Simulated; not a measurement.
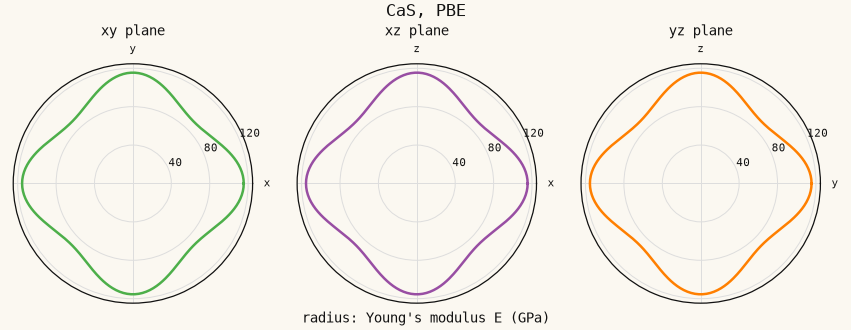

The plot gives the computed Young's modulus as a function of direction in the xy, xz and yz planes for CaS, space group Fm-3m (No. 225) (cell built by us, not taken from a database).

Structure:
```
CELL_PARAMETERS angstrom
0.00000 2.85581 2.85581
2.85581 0.00000 2.85581
2.85581 2.85581 0.00000
ATOMIC_POSITIONS crystal
Ca 0.00000 0.00000 0.00000
S 0.50000 0.50000 0.50000
```

Computed with an electronic-structure code: elastic stress-strain coefficients at zero temperature from small strains of the given cell, Voigt order xx yy zz yz xz xy, Cartesian axes of the cell vectors; plane waves with PAW datasets, Γ-centred k mesh. Level: PBE, no spin polarisation.

```
         setting    value
     wave cutoff   420 eV
          k mesh    8×8×8
     occupations    fixed
            ions  relaxed
strain amplitude    0.002
```

**How anisotropic is Young's modulus?**

Over all directions E runs from 84 to 115 GPa, a ratio of 1.37.

**What is E along the Cartesian axes and along their diagonal?**

E is 115 GPa along x, y and z alike, and 84 GPa along the body diagonal x + y + z.

The PBE elastic-constant run behind this (2 atoms in its input) needed 5.5 s of wall time on one thread of Intel Xeon 6985P-C (Granite Rapids), with a peak memory of 0.39 GiB. The command was `dft run input.yaml --threads 1 --pin off --max-ram 2560MiB --backend cpu --events-out ev --progress --plain --runs-dir out`. The host was shared, and the program was a development build.
